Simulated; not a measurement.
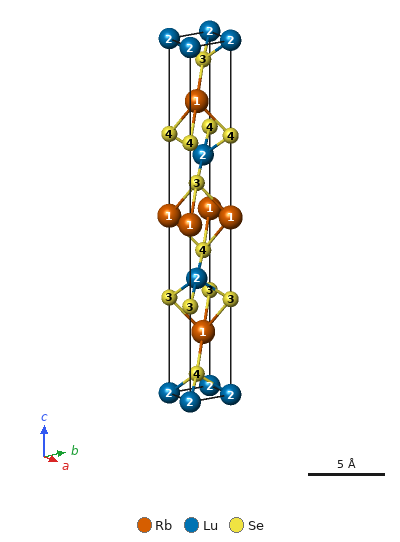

**Figure 1.** The structure as given in the input (ball-and-stick view of the cell 3 times as large as that of the calculation, set on its symmetry axes, seen slightly off an axis; atoms are numbered from 1 in the order of the input).

## Single-point calculation of RbLuSe₂

- system: RbLuSe₂ (R-3m, 4 atoms in the cell)
- method: DFT, PBEsol, plane waves, PAW, spin-orbit coupling

The structure was built on a prototype by a generator; it need not be a known phase. Figures and captions count atoms from 1; the log counts them from 0 in places.

Log
```
Warning: scf.convergence.dr2_threshold = 1e-5 eV is looser than this run's default, which is 1e-7 eV or tighter. The error in the forces grows as the threshold's square root, so leave the key out unless less accurate forces are enough
Warning: output.stress: scf.convergence.dr2_threshold = 1e-5 eV is looser than the 4e-10 eV advised for a printed stress (1e-10 eV for each atom of the cell: 4). What an SCF threshold leaves in a stress goes as its square root, and in the free energy as the threshold itself, and one threshold admits the most on a small cell: of the crystals measured, under no hybrid functional and no lock of the moments, on runs that ended without the residual-converged pass, on stresses that held no estimate of that error, the worst erred by over 100 MPa in a component at 1e-7 eV an atom and by under 5 at 1e-10. Set scf.convergence.dr2_threshold to 4e-10 eV or tighter. The threshold is an SCF's pass mark: one that does not reach it within its budget of iterations ends unconverged, or closes short of it on a stop that the run arms, and scf.convergence.dr2_threshold's page says what that costs each kind of run
basis.fft_grid_basis auto: the FFT boxes are laid along the combinations [[1, 0, -1], [0, 1, -1], [0, 0, 1]] of the cell's own vectors, 4.121, 4.121 and 8.252 Å long. The dense box has 30×30×60 points. Along the cell's own vectors, as sized, it would have 60×60×60, 4.00 times as many. Of the 12 symmetry operations that the crystal satisfies within crystal.symmetry.tolerance (time reversal apart; of a slab, those that keep its plane) the dense box along the cell's own vectors carries 12, and the one as laid loses 8 of those. basis.fft_grid_basis: typed keeps the cell's own vectors: state it where this run's energies or levels are differenced outside the engine with another run's, or held beside a run that keeps those vectors.
Engine: dft, x86_64-unknown-linux-gnu
Pseudopotentials: kind: paw_fr
Pseudopotential: Rb, paw_fr, valence charge 9, recommended cutoff 420 eV (normal), Rb.paw#standard-fr
Pseudopotential: Lu, paw_fr, valence charge 25, recommended cutoff 420 eV (normal), Lu.paw#standard-fr
Pseudopotential: Se, paw_fr, valence charge 16, recommended cutoff 420 eV (normal), Se.paw#standard-fr
Functional definition: PBEsol
  exchange = pbesol_x
  correlation = pbesol_c
non-collinear run that drives no moment, with spin-orbit: no starting moment large enough to seed its density (crystal.atoms[].spin), no starting occupations that ask for one, no magnetisation constraint and no magnetic field, so the semilocal B_xc is pinned to zero
Crystal: 4 atoms, lattice volume = 116.239 Å³
Basis set: ecut = 420 eV, 2253 PW (Γ), FFT grids on a1−a3, a2−a3, a3, exchange–correlation on 60×60×120 points (8 copies of the dense FFT grid, shifted against one another)
Bands: 80, of which v1, the nominal top of the filled ones, is band 66 counted from 1 (65 counted from 0)
Symmetry: 12 space group operations + 12 with time reversal
Magnetic group: BNS 166.98 (UNI 1328), of the structure as read, at distance tolerance 4.9e-5 Å
k-points: 65 of 512
Projection manifold: j_resolved (fully-relativistic pseudo-atomic orbitals)
Non-local potential: Rb, projectors of the file, l = 0: 3, l = 1: 4, l = 2: 4
Non-local potential: Lu, projectors of the file, l = 0: 3, l = 1: 4, l = 2: 4, l = 3: 6
Non-local potential: Se, projectors of the file, l = 0: 2, l = 1: 4, l = 2: 6, l = 3: 2
PAW form: soft (Blöchl's): semilocal exchange-correlation on the pseudo side does not see the compensation charge
PAW frozen core: Rb, regenerated for the run's functional, and the local potential with it (the file was generated under x = pbe(κ = 0.804, μ = 0.2195149727645171), c = pbe(β = 0.06672455060314922))
PAW frozen core: Lu, regenerated for the run's functional, and the local potential with it (the file was generated under x = pbe(κ = 0.804, μ = 0.2195149727645171), c = pbe(β = 0.06672455060314922))
PAW frozen core: Se, regenerated for the run's functional, and the local potential with it (the file was generated under x = pbe(κ = 0.804, μ = 0.2195149727645171), c = pbe(β = 0.06672455060314922))
PAW one-centre angular grid: Rb, 110 points (default); XC on 64 Gauss nodes
PAW one-centre angular grid: Lu, 590 points (default); XC on 64 Gauss nodes
PAW one-centre angular grid: Se, 590 points (default); XC on 96 Gauss nodes
Initial density: superposition of atomic densities (chi_scale 0.1, normalization cell, long waves kept (reshape's long-wave potential 0.07 eV rms))
Initial wavefunctions: pseudopotential atomic-orbital guess
Functional: x = pbesol(κ = 0.804, μ = 0.12345679012345678), c = pbesol(β = 0.046)
iter 1 solved again at ethr=1.45e-2 eV; its pass at ethr=1.00e-1 eV (dr2=9.55e0 eV) is discarded
SCF iter   1: F=—  HF=-28704.401339 eV  |F-HF|=—  |Δ(HF+E_count)|=         —  Δρ=7.25e-2  dr2=9.57e0  dr2_m=0.00e0 (ungated)  ethr=1.45e-2  |M|=0.00e0 ∫|m|=0.00e0 μB  |m|>n=0.0e0 m-floor=0.0e0 τ_xc=0.0e0  ⟨swp⟩=3.1  Hψ=28377  notcnv=0
preconditioner: auto → Resta (q_TF=auto, 2.483 Å⁻¹)  ε∞=4.5  [insulator: Δε(μ)=0.199 eV  Ē_g=11.067 eV  σ=0.050 eV  W_gap=0.99  n_scr=30 (ndim 8)  ℏωp=20.7 eV  f_vac=0.037  D(μ)=0.00/eV (n_scr^D=0)  ε∞_Penn≈4.5]
spin=Noncollinear: Resta preconditioning applied to the charge; magnetization (m_x, m_y, m_z) channels mix plain (no charge-response kernel on spin).
SCF iter   2: F=—  HF=-28705.231506 eV  |F-HF|=—  |Δ(HF+E_count)|=   8.30e-1  Δρ=8.37e-2  dr2=9.93e0  dr2_m=0.00e0 (ungated)  ethr=1.45e-2  |M|=0.00e0 ∫|m|=0.00e0 μB  |m|>n=0.0e0 m-floor=0.0e0 τ_xc=0.0e0  ⟨swp⟩=5.5  Hψ=17165  notcnv=0  defer=2
iter 3 solved again at ethr=1.59e-4 eV; its pass at ethr=1.45e-2 eV (dr2=1.05e-1 eV) is discarded
SCF iter   3: F=—  HF=-28701.271436 eV  |F-HF|=—  |Δ(HF+E_count)|=    3.96e0  Δρ=5.17e-3  dr2=1.12e-1  dr2_m=0.00e0 (ungated)  ethr=1.59e-4  |M|=0.00e0 ∫|m|=0.00e0 μB  |m|>n=0.0e0 m-floor=0.0e0 τ_xc=0.0e0  ⟨swp⟩=6.4  Hψ=25478  notcnv=0  defer=237
SCF iter   4: F=—  HF=-28701.203488 eV  |F-HF|=—  |Δ(HF+E_count)|=   6.79e-2  Δρ=7.60e-4  dr2=9.27e-4  dr2_m=0.00e0 (ungated)  ethr=1.59e-4  |M|=0.00e0 ∫|m|=0.00e0 μB  |m|>n=0.0e0 m-floor=0.0e0 τ_xc=0.0e0  ⟨swp⟩=4.6  Hψ=12067  notcnv=0  defer=564
SCF iter   5: F=—  HF=-28701.203071 eV  |F-HF|=—  |Δ(HF+E_count)|=   4.17e-4  Δρ=2.53e-4  dr2=5.82e-5  dr2_m=0.00e0 (ungated)  ethr=1.41e-6  |M|=0.00e0 ∫|m|=0.00e0 μB  |m|>n=0.0e0 m-floor=0.0e0 τ_xc=0.0e0  ⟨swp⟩=4.7  Hψ=16470  notcnv=0  defer=78
SCF iter   6: F=—  HF=-28701.203043 eV  |F-HF|=—  |Δ(HF+E_count)|=   2.83e-5  Δρ=7.04e-5  dr2=8.58e-6  dr2_m=0.00e0 (ungated)  ethr=8.82e-8  |M|=0.00e0 ∫|m|=0.00e0 μB  |m|>n=0.0e0 m-floor=0.0e0 τ_xc=0.0e0  ⟨swp⟩=4.4  Hψ=13227  notcnv=0  defer=44
SCF iter   7: F=-28701.203032 eV  HF=-28701.203033 eV  |F-HF|=9.92e-7  |Δ(HF+E_count)|=   9.99e-6  Δρ=2.25e-5  dr2=5.05e-7  dr2_m=0.00e0 (ungated)  ethr=1.30e-8  |M|=0.00e0 ∫|m|=0.00e0 μB  |m|>n=0.0e0 m-floor=0.0e0 τ_xc=0.0e0  ⟨swp⟩=4.2  Hψ=12003  notcnv=0  defer=18
SCF 1 converged in 7 iterations: F = -28701.203032 eV  dr2 = 5.05e-7
  Residual-converged pass: ⟨swp⟩=4.0  Hψ=13359  notcnv=0  max |occ|·‖R‖ = 4.9e-5 eV (tolerance 6.7e-5 eV)  dr2=5.46e-7  dr2_m=0.00e0 (ungated)  dr2_onsite=6.37e-7  max |Δocc| = 3.9e-126
  greatest PAW one-centre occupation: 0.999 electrons in one spin orbital (limit 2), on the Se atom at site 2 (counted from 0), in its partial waves of l = 2
```

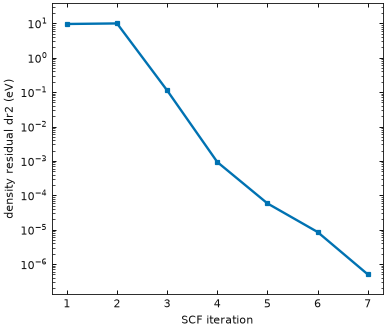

**Figure 2.** Convergence of the self-consistent field: density residual dr2 against the SCF iteration. The residual falls almost steadily, with no more than small rises.

```
SCF converged after 7 iterations
Stability not checked: this state was not tested for a lower state beside it, because a direct minimisation reached the state, and no test of it is asked (direct_minimisation; see scf.lower_state_search)
Magnetization: |M| = 0.0000 μB,  M = (+0.0000, +0.0000, +0.0000) μB
Absolute magnetization: 0.0000 μB (∫|m|)
  site 0: m = (+0.0000, +0.0000, +0.0000) μB, |m| = 0.0000 μB  (R = 1.40 Å)
  site 1: m = (+0.0000, +0.0000, +0.0000) μB, |m| = 0.0000 μB  (R = 1.16 Å)
  site 2: m = (+0.0000, +0.0000, +0.0000) μB, |m| = 0.0000 μB  (R = 1.16 Å)
  site 3: m = (+0.0000, +0.0000, +0.0000) μB, |m| = 0.0000 μB  (R = 1.16 Å)
Free energy (F): -28701.203032 eV
Harris-Foulkes:  -28701.203033 eV  (|F-HF|=9.92e-7)
Internal energy: -28701.203032 eV  (E = F + TS)
E sigma→0 (E₀):  -28701.203032 eV
Fermi energy:    8.881869 eV
--- Per-component energies (eV) ---
  E_band       = -913.397092
  E_kinetic    = 851.472511
  E_local      = -15319.439350  (includes V_loc(G=0)·N_el)
  E_nonlocal   = -430.404504
  E_hartree    = 6914.399264
  E_xc         = -554.549183
  E_vxc        = -592.913286  (∫ρ·V_xc dr)
  E_paw        = -13577.090314  (= ΣΔE_a)
  E_vpaw       = 749.018210  (= ΣTr[D̂ρ^β])
  E_aug_tail   = -0.001176  (compensation charges beyond the density's cutoff)
  E_ewald      = -6588.935592
  E_core_change = 3.345313  (= ΣΔE_core)
  E_smearing   = -0.000000  (= −TS)
  E_closure    = -0.000000  (closes the sum)
  Σ components = -28701.203032   (vs F -28701.203032, Δ=0.00e0)
--- Forces (eV/Å), atoms counted from 1 ---
  atom   1  Rb     0.00000000     0.00000000    -0.00000000
  atom   2  Lu    -0.00000000     0.00000000     0.00000000
  atom   3  Se    -0.00000000    -0.00000000     0.00480051
  atom   4  Se     0.00000000     0.00000000    -0.00480051
  max |Σ_I F_I| component: 1.45e-19 eV/Å
--- Stress (GPa, compression-positive) ---
       -0.915220       0.000000      -0.000000
        0.000000      -0.915220      -0.000000
       -0.000000      -0.000000      -0.866598
  P = ⅓ Tr σ = -0.8990 GPa (-8.990 kbar)
--- Band table (eV; the first three rows and the last of 65) ---
  k-point 0: bands = ["-47.5096", "-47.5096", "-38.7773", "-38.7773", "-38.7773", "-38.7773", "-38.7763", "-38.7763", "-38.7762", "-38.7762", "-37.8841", "-37.8841", "-37.8840", "-37.8840", "-37.8836", "-37.8836", "-37.8834", "-37.8834", "-37.8804", "-37.8804", "-37.8803", "-37.8803", "-23.2251", "-23.2251", "-18.4501", "-18.4501", "-16.3837", "-16.3837", "-16.3222", "-16.3222", "-4.2922", "-4.2922", "-3.9056", "-3.9056", "-2.8848", "-2.8848", "-2.1300", "-2.1300", "-1.9515", "-1.9515", "2.8924", "2.8924", "2.9020", "2.9020", "2.9092", "2.9092", "4.3746", "4.3746", "4.3990", "4.3990", "4.4149", "4.4149", "4.4198", "4.4198", "4.4303", "4.4303", "6.0989", "6.0989", "6.2526", "6.2526", "7.4015", "7.4015", "7.8471", "7.8471", "8.0527", "8.0527", "10.3628", "10.3628", "10.8592", "10.8592", "11.0657", "11.0657", "11.1203", "11.1203", "12.6412", "12.6412", "13.0934", "13.0934", "13.0980", "13.0980"]
  k-point 1: bands = ["-47.5094", "-47.5094", "-38.7773", "-38.7773", "-38.7772", "-38.7772", "-38.7763", "-38.7763", "-38.7762", "-38.7762", "-37.8841", "-37.8841", "-37.8840", "-37.8840", "-37.8836", "-37.8836", "-37.8834", "-37.8834", "-37.8804", "-37.8804", "-37.8803", "-37.8803", "-23.2271", "-23.2271", "-18.4440", "-18.4440", "-16.3848", "-16.3848", "-16.3324", "-16.3324", "-4.2142", "-4.2142", "-3.8632", "-3.8632", "-2.9219", "-2.9219", "-2.1746", "-2.1746", "-1.9933", "-1.9933", "2.8931", "2.8931", "2.9010", "2.9010", "2.9090", "2.9090", "4.3726", "4.3726", "4.3964", "4.3964", "4.4182", "4.4182", "4.4278", "4.4278", "4.5955", "4.5955", "5.9281", "5.9281", "6.2357", "6.2357", "6.9991", "6.9991", "7.5142", "7.5142", "7.7552", "7.7552", "10.7568", "10.7568", "10.8396", "10.8396", "11.3862", "11.3862", "11.6507", "11.6507", "12.4300", "12.4300", "13.1830", "13.1830", "13.5630", "13.5630"]
  k-point 2: bands = ["-47.5088", "-47.5088", "-38.7772", "-38.7772", "-38.7772", "-38.7772", "-38.7763", "-38.7763", "-38.7761", "-38.7761", "-37.8840", "-37.8840", "-37.8839", "-37.8839", "-37.8836", "-37.8836", "-37.8834", "-37.8834", "-37.8804", "-37.8804", "-37.8803", "-37.8803", "-23.2318", "-23.2318", "-18.4293", "-18.4293", "-16.3918", "-16.3918", "-16.3524", "-16.3524", "-4.0173", "-4.0173", "-3.7763", "-3.7763", "-2.9998", "-2.9998", "-2.2719", "-2.2719", "-2.0824", "-2.0824", "2.8952", "2.8952", "2.9000", "2.9000", "2.9091", "2.9091", "4.3706", "4.3706", "4.3925", "4.3925", "4.4197", "4.4197", "4.4254", "4.4254", "4.8916", "4.8916", "5.5361", "5.5361", "6.0143", "6.0143", "6.3240", "6.3240", "7.1699", "7.1699", "7.4447", "7.4447", "10.4614", "10.4614", "11.4655", "11.4655", "11.9954", "11.9954", "12.2807", "12.2807", "12.9137", "12.9137", "13.1376", "13.1376", "13.5072", "13.5072"]
  k-point 64: bands = ["-47.5096", "-47.5096", "-38.7773", "-38.7773", "-38.7773", "-38.7773", "-38.7763", "-38.7763", "-38.7762", "-38.7762", "-37.8841", "-37.8841", "-37.8840", "-37.8840", "-37.8836", "-37.8836", "-37.8834", "-37.8834", "-37.8804", "-37.8804", "-37.8803", "-37.8803", "-23.2251", "-23.2251", "-18.4502", "-18.4502", "-16.3836", "-16.3836", "-16.3222", "-16.3222", "-4.4897", "-4.4897", "-3.5235", "-3.5235", "-2.9719", "-2.9719", "-2.1301", "-2.1301", "-2.0900", "-2.0900", "2.8922", "2.8922", "2.8995", "2.8995", "2.9078", "2.9078", "4.3654", "4.3654", "4.4146", "4.4146", "4.4155", "4.4155", "4.4284", "4.4284", "4.8480", "4.8480", "6.1441", "6.1441", "6.2954", "6.2954", "6.5629", "6.5629", "7.6480", "7.6480", "7.9397", "7.9397", "10.8832", "10.8832", "11.1210", "11.1210", "11.1647", "11.1647", "11.5867", "11.5867", "12.5203", "12.5203", "13.3137", "13.3137", "13.8198", "13.8198"]
```

This output came from the following input.

Input
```yaml
crystal:
  lattice:
    - [2.06071834502, 1.189756291205, 7.901776010503]
    - [-2.06071834502, 1.189756291205, 7.901776010503]
    - [0.0, -2.37951258246, 7.901776010495]
  atoms:
    - { symbol: Rb, position: [0.5, 0.5, 0.5] }
    - { symbol: Lu, position: [0.0, 0.0, 0.0] }
    - { symbol: Se, position: [0.26918243, 0.26918243, 0.26918243] }
    - { symbol: Se, position: [0.73081757, 0.73081757, 0.73081757] }
basis:
  ecutwfc: 420
  ecutrho_ratio: 4
kpoints:
  mp_grid: { grid: [8, 8, 8] }
hamiltonian:
  xc: pbesol
scf:
  occupations: { method: gaussian, width: 0.05 }
  convergence: { dr2_threshold: 1.0e-05 }
  eigensolver: { kind: davidson }
  algorithm: direct_min
output:
  forces: true
  stress: true
magnetization:
  noncollinear: true
  spin_orbit: true
```

Command:
```bash
dft run input.yaml --threads 8 --pin off --max-ram 15360MiB --backend cpu --events-out ev --progress --plain --runs-dir out
```

Results in brief

```json
{"quantity": "outcome", "value": "converged"}
{"quantity": "space group (tolerance 0.01 Å)", "value": "R-3m (166)"}
{"quantity": "electrons treated", "value": "66"}
{"quantity": "free energy", "value": "−28701.2030 eV"}
{"quantity": "Fermi energy", "value": "8.882 eV"}
{"quantity": "gap on the k-point mesh", "value": "1.66 eV"}
{"quantity": "net moment of the cell", "value": "0.00 μB"}
{"quantity": "integrated absolute moment", "value": "0.00 μB"}
{"quantity": "pressure", "value": "−0.90 GPa"}
{"quantity": "largest force (length of the vector)", "value": "0.005 eV/Å"}
{"quantity": "hardware", "value": "8 threads of AMD EPYC (Zen 3), 32 GiB of memory available, shared host"}
{"quantity": "wall time", "value": "62 s (CPU time 8 min)"}
{"quantity": "peak memory", "value": "3.5 GiB"}
```

Notes

Settings chosen away from the usual ones: scf.convergence.dr2_threshold = 1e-05, scf.eigensolver.kind = "davidson", scf.algorithm = "direct_min". These settings are looser than, or depart from, a standard set-up, so the numbers are not reference values for this system. The program warns: the SCF threshold is loose for the printed forces; the SCF threshold is looser than advised for the printed stress.
